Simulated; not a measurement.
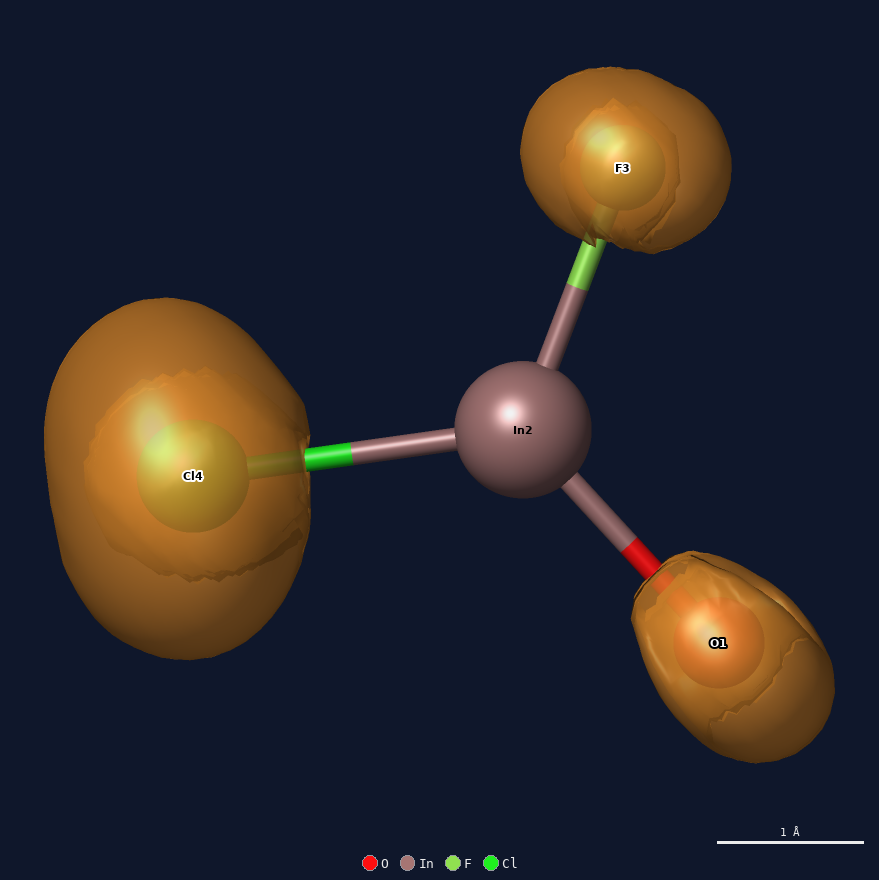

Figure. ClFInO (SMILES [O][In]([F])[Cl]) (doublet). Isosurface of the electron localisation function at 0.8 (orange), seen across its widest extent. Core shells and regions of very low density are left out.

Geometry: PBE0-D4/def2-TZVP; core potentials replace the inner electrons of In.

The calculation used UKS PBE0-D4/def2-TZVPP.

Question: Identify the bonds, lone pairs and shells in this picture.

Answer: The surface consists of one region wrapped around Cl (its valence shell), one region wrapped around F (its valence shell) and one region wrapped around O (its valence shell).

Values along some short contacts:
In–F (1.93 Å): the ELF peaks at about 0.80 in the valence shell of F, 0.5 Å from its nucleus, and drops to about 0.15 between the two atoms. In–O (1.99 Å): the ELF peaks at about 0.85 in the valence shell of O, 0.5 Å from its nucleus, and drops to about 0.15 between the two atoms.

Cost: the PBE0-D4/def2-TZVPP single point behind this (4 atoms in its input) needed 9 s of wall time on 2 threads of AMD EPYC 7R13. Command: `dft run in.yaml --threads 2 --pin off --events-out ev --progress --plain --max-ram 31744MiB --backend cpu`. The host was shared with other jobs. The program was a development build.
